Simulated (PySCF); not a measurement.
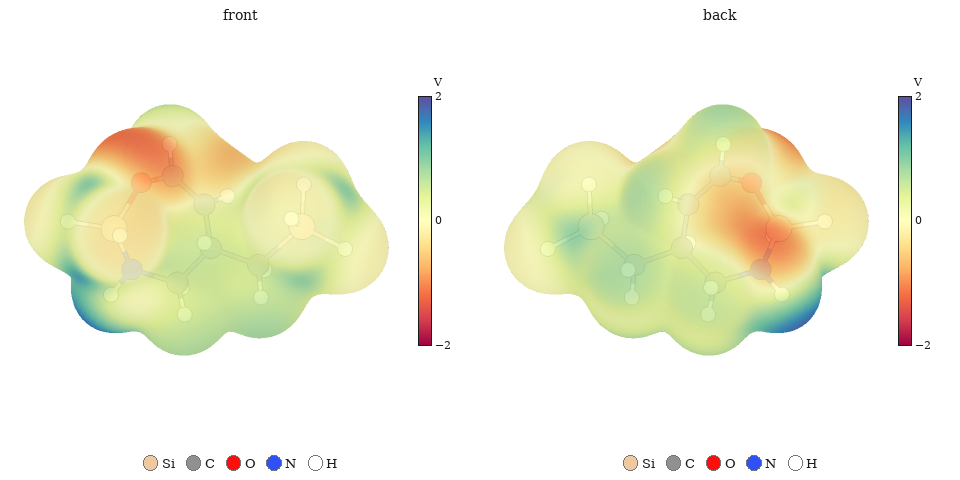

Figure 1: C5H13NOSi2. The electrostatic potential painted on the density surface at 0.002 e/bohr³, seen from the front and from behind; the colour scale runs from red (negative) to blue (positive).

Geometry: GFN2-xTB.

These are results of PySCF 2.14.0, PBE0/pcSseg-1, SCF density, gas phase, non-relativistic, not measurements.

The calculation's input:

```
{"job": {"kind": "nmr", "xc": "PBE0", "basis": "pcSseg-1"}, "charge": 0, "multiplicity": 1}
Si    -2.810410     0.191433     1.219724
C     -1.743341     0.681531    -0.276691
C     -0.283030     0.250671    -0.149006
C     -0.167510    -1.244088    -0.067882
C      0.880183    -1.869830     0.445959
O      1.985115    -1.259604     0.920303
Si     2.771269     0.006988     0.254019
N      1.957246     0.516616    -1.169110
C      0.545107     0.808456    -1.311210
H     -4.138170     0.786150     1.039883
H     -2.946684    -1.261892     1.318773
H     -2.199771     0.715267     2.442364
H     -2.159699     0.256302    -1.192907
H     -1.780090     1.766776    -0.399376
H      0.134040     0.678043     0.771672
H     -0.994895    -1.827086    -0.439004
H      0.922893    -2.949128     0.536282
H      2.883688     0.957224     1.365227
H      4.063054    -0.468881    -0.233097
H      2.500389     1.016535    -1.855347
H      0.383192     1.896076    -1.367667
H      0.187013     0.371825    -2.254542
```

Run with:

```sh
OMP_NUM_THREADS=1 python probes_run.py task.json out
```

Describe the electrostatic potential map.

Answer. The most negative region (about −1.2 V) lies over O6 and N8, the most positive (about +1.7 V) over H20.

Cost: the PBE0/pcSseg-1 NMR shielding run behind this (22 atoms in its input) took 2 min of wall time on one thread of Arm Neoverse N1, with a peak memory of 1.1 GiB. The host was shared with other jobs, which can slow a run.
